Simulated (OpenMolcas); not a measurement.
# C4N4OW− (SMILES N#[C][W-](=[O])([C]#N)([C]#N)[C]#N), step by step

Aim: a series of 8 runs (ROHF/ANO-RCC-MB, CASSCF(1,5)/ANO-RCC-VDZ, CASPT2(1,5)/ANO-RCC-VDZ, PC-NEVPT2(1,5)/ANO-RCC-VDZ, MC-PDFT[trevPBE](1,5)/ANO-RCC-VDZ, SC-NEVPT2(1,5)/ANO-RCC-VDZ) of C4N4OW−. 

The calculation is run with OpenMolcas 26.06.

1 further run of the same task is left out (set aside as unsound or not needed).

### 1 Starting point

The species is C4N4OW− (10 atoms), meant as a doublet with charge -1. As SMILES, `N#[C][W-](=[O])([C]#N)([C]#N)[C]#N`. The shape comes from GFN2-xTB, which is rough for such elements, and wasn't checked as a minimum.

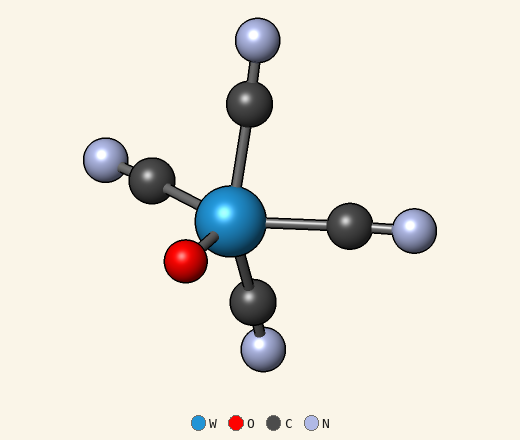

Viewed from a chosen angle; tungsten blue, oxygen red, carbon dark grey, nitrogen light blue.

### 2 The energy at ROHF/ANO-RCC-MB (DKH2) (run 1)

The input, step1.input:

```
&gateway
 coord
 10
 angstrom
 W        0.002960      -0.001090       0.585440
 O        0.010500      -0.002000       2.288600
 C        1.974260      -0.015020      -0.201350
 N        3.076640      -0.021530      -0.557720
 C        0.014170       1.978710      -0.178260
 N        0.020960       3.086070      -0.518370
 C       -1.975380       0.015470      -0.184110
 N       -3.080800       0.025520      -0.530610
 C       -0.016230      -1.979700      -0.180950
 N       -0.027080      -3.086420      -0.522670
 basis
 ANO-RCC-MB
 group
 NoSym

&seward

&scf
 uhf
 charge
 -1
 spin
 2
 prorbitals
 1 1

&rasscf
 fileorb
 $Project.UnaOrb
 spin
 2
 nactel
 1 0 0
 inactive
 67
 ras2
 1
 outorbitals
 Canonical
 orblisting
 Few
```

Command:

```
$ export MOLCAS_MEM=1860
$ pymolcas step1.input > step1.log
```

Output (excerpt; [...] marks lines left out):

```text
--- Start Module: gateway ---
[...]
--- Stop Module: gateway /rc=_RC_ALL_IS_WELL_ ---
[...]
      Basis functions           88
[...]
--- Start Module: scf ---
[...]
       Convergence after  28 Iterations
[...]
::    Total SCF energy                             -16571.5026754906
[...]
      Total spin, S                                     0.6868303757
[...]
--- Stop Module: scf /rc=_RC_ALL_IS_WELL_ ---
[...]
--- Start Module: rasscf ---
[...]
      Number of active orbitals                  1
[...]
      Spin quantum number                      0.5
[...]
      Active orbitals                            1
[...]
      Number of CSFs                             1
[...]
      Number of root(s) required                 1
[...]
      Convergence after 11 iterations
[...]
      printout of CI-coefficients larger than  0.05 for root  1
      energy=  -16571.494054
      conf/sym  1     Coeff  Weight
             1  u   1.00000 1.00000
      Natural orbitals and occupation numbers for root  1
      sym 1:   1.000000
      ************************************************************************************************************************
      *                                                    Final results                                                     *
[...]
::    RASSCF root number  1 Total energy: -16571.49405441
[...]
      Total electronic charge=  135.000000
      Total            charge=   -1.000000
[...]
      Dipole Moment (debye):
      Origin of the operator (angstrom)=    0.0017   -0.0006    0.3472
                   X=  1.5344E-02               Y= -7.4293E-03               Z=  2.6953E+00           Total=  2.6953E+00
      Center of Charge (angstrom)
[...]
--- Stop Module: rasscf /rc=_RC_ALL_IS_WELL_ ---
[...]
```

Run time: 60 s. Hardware: 1 thread of Arm Neoverse V2, shared host; peak memory 0.51 GiB.

### 3 The excited states at CASSCF(1,5)/ANO-RCC-VDZ (DKH2, RICD fitting, 5 states averaged) (run 2)

The input, step2.inp:

```
* C4N4OW CASSCF

&GATEWAY
 Coord
 10
 angstrom
 W        0.002960      -0.001090       0.585440
 O        0.010500      -0.002000       2.288600
 C        1.974260      -0.015020      -0.201350
 N        3.076640      -0.021530      -0.557720
 C        0.014170       1.978710      -0.178260
 N        0.020960       3.086070      -0.518370
 C       -1.975380       0.015470      -0.184110
 N       -3.080800       0.025520      -0.530610
 C       -0.016230      -1.979700      -0.180950
 N       -0.027080      -3.086420      -0.522670
 Basis=ANO-RCC-MB
 Group=NoSym

&SEWARD

&RASSCF
 FileOrb=$CurrDir/step1.RasOrb
 Spin=2
 Nactel=1 0 0
 Inactive=67
 Ras2=5
 CIRoot=5 5 1
 OrbListing=Nothing
>>> COPY $Project.RunFile RUNFIL1
>>> COPY $Project.RasOrb INPORB

&GATEWAY
 Coord
 10
 angstrom
 W        0.002960      -0.001090       0.585440
 O        0.010500      -0.002000       2.288600
 C        1.974260      -0.015020      -0.201350
 N        3.076640      -0.021530      -0.557720
 C        0.014170       1.978710      -0.178260
 N        0.020960       3.086070      -0.518370
 C       -1.975380       0.015470      -0.184110
 N       -3.080800       0.025520      -0.530610
 C       -0.016230      -1.979700      -0.180950
 N       -0.027080      -3.086420      -0.522670
 Basis=ANO-RCC-VDZ
 Group=NoSym
 RICD

&SEWARD
>>> COPY $Project.RunFile RUNFIL2

&EXPBAS

&RASSCF
 FileOrb=$Project.ExpOrb
 Spin=2
 Nactel=1 0 0
 Inactive=67
 Ras2=5
 CIRoot=5 5 1
 OrbListing=Few
```

Command:

```
$ export MOLCAS_MEM=1860
$ pymolcas step2.inp > step2.log
```

Output (excerpt; [...] marks lines left out):

```text
[...]
      Basis functions           88
[...]
      Number of active orbitals                  5
[...]
      Spin quantum number                      0.5
[...]
      Active orbitals                            5
[...]
      Number of CSFs                             5
[...]
      Number of root(s) required                 5
[...]
      Convergence after 15 iterations
[...]
      printout of CI-coefficients larger than  0.05 for root  1
      energy=  -16571.487225
      conf/sym  11111     Coeff  Weight
             1  u0000   0.77025 0.59329
             2  0u000   0.57373 0.32916
             5  0000u   0.27835 0.07748
[...]
      Natural orbitals and occupation numbers for root  1
      sym 1:   1.000000   0.000000   0.000000   0.000000  -0.000000
      Natural orbitals and occupation numbers for root  2
      sym 1:   0.000000   1.000000   0.000000   0.000000   0.000000
      Natural orbitals and occupation numbers for root  3
      sym 1:   0.000000   0.000000   1.000000   0.000000   0.000000
[...]
::    RASSCF root number  1 Total energy: -16571.48722485
::    RASSCF root number  2 Total energy: -16571.36933206
[...]
      Basis functions          140
[...]
      Convergence after 14 iterations
[...]
      Natural orbitals and occupation numbers for root  2
      sym 1:   0.000000  -0.000000   1.000000  -0.000000   0.000000
      Natural orbitals and occupation numbers for root  3
      sym 1:  -0.000000  -0.000000   1.000000   0.000000  -0.000000
      Natural orbitals and occupation numbers for root  4
      sym 1:  -0.000000   1.000000   0.000000  -0.000000  -0.000000
      Natural orbitals and occupation numbers for root  5
      sym 1:   1.000000   0.000000  -0.000000   0.000000   0.000000
      ************************************************************************************************************************
      *                                                    Final results                                                     *
[...]
::    RASSCF root number  2 Total energy: -16571.73720648
::    RASSCF root number  3 Total energy: -16571.73649345
::    RASSCF root number  4 Total energy: -16571.73567181
::    RASSCF root number  5 Total energy: -16571.64679755
[...]
      Dipole Moment (debye):
      Origin of the operator (angstrom)=    0.0017   -0.0006    0.3472
                   X=  2.2075E-02               Y= -1.0592E-02               Z=  3.6428E+00           Total=  3.6429E+00
      Center of Charge (angstrom)
[...]
```

Wall time 1.8 min (1 thread of Arm Neoverse V2, shared host); peak memory 0.61 GiB.

The roots found:

| excited state | energy (eV) |
| --- | --- |
| 1 | 3.142 |
| 2 | 3.162 |
| 3 | 3.184 |
| 4 | 5.602 |

(Continued in part 2 of 2.)
